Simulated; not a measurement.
# Structure of Hf₂CN

Hf₂CN (space group P4/mmm, No. 123), a = 3.222 Å and c = 4.552 Å. Cell and atoms were relaxed with PBEsol.

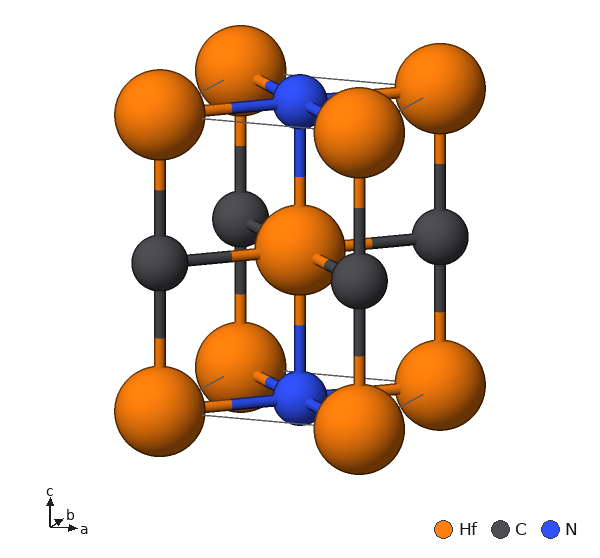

The picture shows more atoms than one cell owns: a corner is shared by eight cells, an edge by four and a face by two. That gives:

| element | place | drawn | share of each | atoms |
| --- | --- | --- | --- | --- |
| Hf | at a corner | 8 | 1/8 | 1 |
| Hf | inside | 1 | 1 | 1 |
| C | on an edge | 4 | 1/4 | 1 |
| N | on a face | 2 | 1/2 | 1 |

So the cell holds 2 Hf, 1 C and 1 N, which is one formula unit of Hf₂CN.

Its volume is 47.26 Å³ and the atoms in it weigh 383.00 u, so the density is 383.00 × 1.6605 / 47.26 = 13.46 g/cm³.

The structure was constructed for the calculation and doesn't come from an experiment.

The run (cell relaxation, PBEsol, Hf2CN, 8 atoms, k-mesh 10×10×10, cutoff 420 eV) took 1.8 min on 4 threads of Arm Neoverse V2, shared host.
